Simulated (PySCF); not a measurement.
# CClFSi: single-point calculation

- system: CClFSi
- method: RHF-CCSD(T), frozen core/def2-TZVPP, density fitting (PySCF 2.14.0)

The geometry comes from this level: PBE0-D4/def2-TZVP.

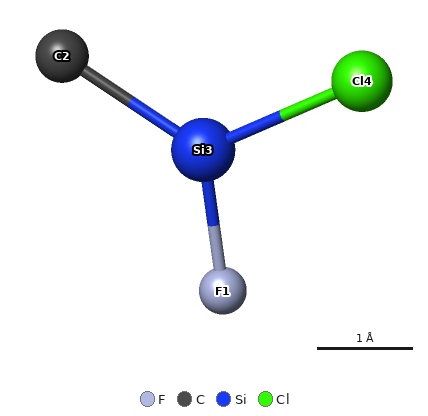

**Figure 1.** The input geometry (ball-and-stick view, seen at a tilt; atoms are numbered from 1 in the order of the input). Bond lengths as drawn: Cl–Si 2.01 Å, C–Si 1.79 Å and F–Si 1.58 Å.

### Input
```python
import json, numpy as np
from pyscf import gto, scf, dft, mp, cc
EV, BOHR = 27.211386245988, 0.529177210903
mol = gto.M(atom="""
F 1.693262 0.983308 -1.198900
C 0.135111 -0.529028 0.897675
Si 0.344773 0.400304 -0.615848
Cl -1.220583 0.827846 -1.808885
""", basis="def2-tzvpp", charge=0, spin=0, max_memory=4335, verbose=0)
def mean_field(mol, dm=None):
    mf = scf.RHF(mol).density_fit()
    mf.conv_tol = 1e-9
    mf.kernel(dm0=dm)
    if not mf.converged: mf = mf.newton().run(mf.mo_coeff, mf.mo_occ)
    assert mf.converged
    return mf
def d4(mol):
    return 0.0, np.zeros((4, 3))
def energy_and_gradient(mol, dm=None):
    mf = mean_field(mol, dm); e, g = d4(mol)
    return mf, (mf.e_tot + e) * EV, (mf.nuc_grad_method().kernel()[:4] + g) * EV / BOHR
out = {}
mf = mean_field(mol); frozen = 12
print(f"Hartree-Fock energy {mf.e_tot * EV:.6f} eV")
m2 = mp.MP2(mf, frozen=frozen or None).run()
out.update(reference=mf.e_tot * EV, same_spin=m2.e_corr_ss * EV, opposite_spin=m2.e_corr_os * EV, energy=m2.e_tot * EV, converged=True, frozen=frozen)
print(f"MP2 correlation {m2.e_corr * EV:.6f} eV")
c = cc.CCSD(mf, frozen=frozen or None); c.conv_tol = 1e-7; c.max_cycle = 80; eris = c.ao2mo(); c.kernel(eris=eris); t = c.ccsd_t(eris=eris)
t1 = c.t1 if isinstance(c.t1, tuple) else (c.t1, c.t1); t2 = c.t2 if isinstance(c.t2, tuple) else (c.t2,)
T1 = np.sqrt(sum((a**2).sum() for a in t1) / 2 / (mol.nelectron - 2 * frozen))
print(f"CCSD correlation {c.e_corr * EV:.6f} eV, (T) {t * EV:.6f} eV, T1 diagnostic {T1:.4f}")
out.update(ccsd=c.e_corr * EV, triples=t * EV, t1=T1, largest_double=max(abs(a).max() for a in t2 if a.size), energy=(c.e_tot + t) * EV, converged=bool(c.converged))
out['triplet_stable'] = bool(mf.stability(internal=False, external=True, return_status=True)[3])
out['s2'] = mf.spin_square()[0]; out['nelec'] = mol.nelec
print(f"Total energy {out['energy']:.6f} eV, <S^2> {out['s2']:.4f}")
json.dump(out, open("out.json", "w"), default=float)
```

Machine: 2 threads of Arm Neoverse V1, 23 GiB of memory available, shared host.

Run as:
```bash
OMP_NUM_THREADS=2 python run.py
```

### The program's output
```
Hartree-Fock energy -24101.523073 eV
MP2 correlation -17.930305 eV
CCSD correlation -19.012673 eV, (T) -0.832112 eV, T1 diagnostic 0.0174
Total energy -24121.367857 eV, <S^2> 0.0000
```

### Key numbers

- outcome: converged
- total energy: −24121.3679 eV
- mean-field energy: −24101.5231 eV
- CCSD correlation: −19.0127 eV
- (T) correction: −0.8321 eV
- T1 diagnostic: 0.017
- wall time: 3.6 min (CPU time 6.6 min)
- peak memory: 0.95 GiB
